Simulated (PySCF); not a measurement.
# Excited-state calculation, with input and output: C3F4N2O

System: C3F4N2O, SMILES Fc1nc(C(F)(F)F)no1.
Method: TDDFT WP04/def2-SVPD, vertical, gas phase, core orbitals frozen in the response (PySCF 2.14.0).

The run did not end well. The geometry comes from this level: GFN2-xTB.

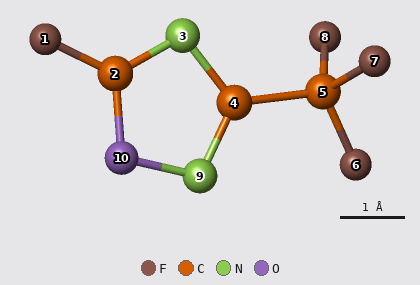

Figure 1. The structure as given in the input (ball-and-stick view, seen at a tilt; atoms are numbered from 1 in the order of the input). Bond lengths as drawn: C–C 1.50 Å, C–F 1.29 to 1.34 Å, C–N 1.29 to 1.36 Å, C–O 1.33 Å and N–O 1.35 Å.

### Input
```
{"job": {"kind": "uv", "xc": "WP04", "basis": "def2-SVPD", "nstates": 25, "ntriplets": 5, "tda": false, "scf": {"diis": false, "conv": 0.01, "max_cycle": 89}}, "charge": 0, "multiplicity": 1}
F      3.089503     0.582742     0.467673
C      1.898602     0.177500     0.180716
N      0.780739     0.752037     0.474694
C     -0.117351    -0.115127    -0.065548
C     -1.598736     0.116497     0.000151
F     -2.285451    -0.965082    -0.360806
F     -1.965103     1.113229    -0.811261
F     -1.986548     0.445184     1.232240
N      0.433025    -1.140168    -0.647329
O      1.760203    -0.962157    -0.493057
```

The first line tells a small driver script what to run in PySCF; the rest is the geometry in Å.

Hardware: 1 CPU thread, shared host.

Run as:
```bash
OMP_NUM_THREADS=1 python <driver script> task.json out
```

### What the program printed
```
final grid: 113232 points
cycle   1  E = -710.3385808503  dE =  2.285e+00  |g| = 1.495e+00  |ddm| = 4.559e+00
cycle   2  E = -709.5453050130  dE =  7.933e-01  |g| = 2.642e+00  |ddm| = 3.809e+00
cycle   3  E = -708.0246270998  dE =  1.521e+00  |g| = 3.774e+00  |ddm| = 5.376e+00
cycle   4  E = -696.7901354119  dE =  1.123e+01  |g| = 8.313e+00  |ddm| = 1.276e+01
cycle   5  E = -670.7351029897  dE =  2.606e+01  |g| = 1.006e+01  |ddm| = 1.777e+01
cycle   6  E = -563.8980572621  dE =  1.068e+02  |g| = 2.159e+01  |ddm| = 1.563e+02
cycle   7  E = -585.8879097713  dE = -2.199e+01  |g| = 1.561e+01  |ddm| = 1.567e+02
cycle   8  E = -502.2460532646  dE =  8.364e+01  |g| = 2.198e+01  |ddm| = 2.609e+02
cycle   9  E = -288.5554390801  dE =  2.137e+02  |g| = 2.651e+01  |ddm| = 2.637e+02
cycle  10  E = -243.2655591620  dE =  4.529e+01  |g| = 2.148e+01  |ddm| = 2.548e+02
[... 69 cycles left out ...]
cycle  80  E = -239.3104888112  dE =  3.659e+01  |g| = 2.046e+01  |ddm| = 2.271e+02
cycle  81  E = -275.9013695175  dE = -3.659e+01  |g| = 2.255e+01  |ddm| = 2.271e+02
cycle  82  E = -239.3104888112  dE =  3.659e+01  |g| = 2.046e+01  |ddm| = 2.271e+02
cycle  83  E = -275.9013695175  dE = -3.659e+01  |g| = 2.255e+01  |ddm| = 2.271e+02
cycle  84  E = -239.3104888112  dE =  3.659e+01  |g| = 2.046e+01  |ddm| = 2.271e+02
cycle  85  E = -275.9013695175  dE = -3.659e+01  |g| = 2.255e+01  |ddm| = 2.271e+02
cycle  86  E = -239.3104888112  dE =  3.659e+01  |g| = 2.046e+01  |ddm| = 2.271e+02
cycle  87  E = -275.9013695174  dE = -3.659e+01  |g| = 2.255e+01  |ddm| = 2.271e+02
cycle  88  E = -239.3104888112  dE =  3.659e+01  |g| = 2.046e+01  |ddm| = 2.271e+02
cycle  89  E = -275.9013695175  dE = -3.659e+01  |g| = 2.255e+01  |ddm| = 2.271e+02
SCF not converged, last energy = -275.9013695175
```

### Outcome

```tsv
quantity	value
outcome	not converged
total energy	−275.901370 hartree
HOMO	−158.87 eV
LUMO	−158.68 eV
dipole moment	575.87 D
wall time	1.8 min
peak memory	0.75 GiB
```

### What went wrong

Some settings of this run were drawn to be unusual or wrong. The run did not converge. At least one of its steps failed, so the values that rest on that step are not results.

Hardware: one thread of Arm Neoverse V2. The machine was shared with other jobs.
